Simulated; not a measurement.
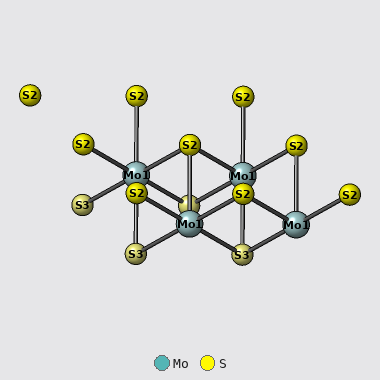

The system is H on a two-dimensional sheet of MoS₂ of the 1T type (3 atoms of substrate and one adsorbate in a 1 × 1 cell); the picture shows it without the atoms that are moved over the map. H is moved over the surface cell; relaxed at each place: the height of the adsorbate's atoms; substrate rigid; the origin of the map has the adsorbate above S2. Places are given modulo a cell vector. The map is drawn in real space over the plane of the surface. Grid: 6 × 6 points; 10 points were computed and 26 follow by symmetry. Energies: eV, counted from the lowest grid point. At some places the adsorbate sinks to or below the level of the top layer. With one adsorbate in each 1 × 1 cell, its nearest image is 3.1 Å away, so neighbouring adsorbates interact. Theory: DFT PBE+D3(BJ), scalar-relativistic, plane waves, PAW. Settings: cutoff 420 eV, k-mesh 9×9×1, gaussian smearing 0.1 eV, spin-polarised.

Range: position of H4 along the first surface vector from 0.000 to 0.833; position of H4 along the second surface vector from 0.000 to 0.833.

> What will the energy surface look like?

The lowest grid point is at (1/6, 2/6) of the cell vectors [nearest 1 S at 1.42 Å]. The same energy is found at (1/6, 5/6) of the cell vectors [nearest 1 S at 1.42 Å]; (4/6, 5/6) of the cell vectors [nearest 1 S at 1.42 Å]. The highest grid point, a place at or below the level of the top layer, (1/6, 3/6) of the cell vectors, lies 0.81 eV above the lowest. At the lowest point the adsorbate has 1 S at 1.42 Å as nearest neighbours, at the highest 1 S at 1.41 Å. Its relaxed height above the top atom is 1.09 Å at the lowest and −0.28 Å at the highest point.

```tsv
second ↓, first →	0/6	1/6	2/6	3/6	4/6	5/6
5/6	0.09	0.00	0.81	0.81	0.00	0.09
4/6	0.11	0.81	0.62	0.81	0.11	0.17
3/6	0.43	0.81	0.81	0.43	0.44	0.44
2/6	0.11	0.00	0.11	0.44	0.66	0.44
1/6	0.09	0.09	0.17	0.44	0.44	0.17
0/6	0.12	0.09	0.11	0.43	0.11	0.09
```

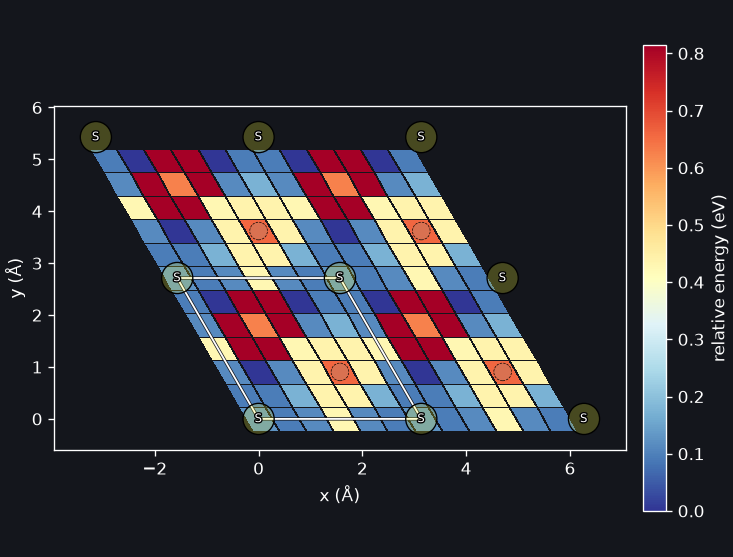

Drawn: one coloured cell a grid point, labelled circles for the atoms of the top layer and small ones for the second layer, the outline of one cell of the 2 × 2 shown.

Time for the 10 points that were run: 19 min on 1 thread of Intel(R) Xeon(R) Platinum 8259CL CPU @ 2.50GHz (Skylake/Cascade Lake), with other jobs on the host.

PAW datasets: the set soft_1.
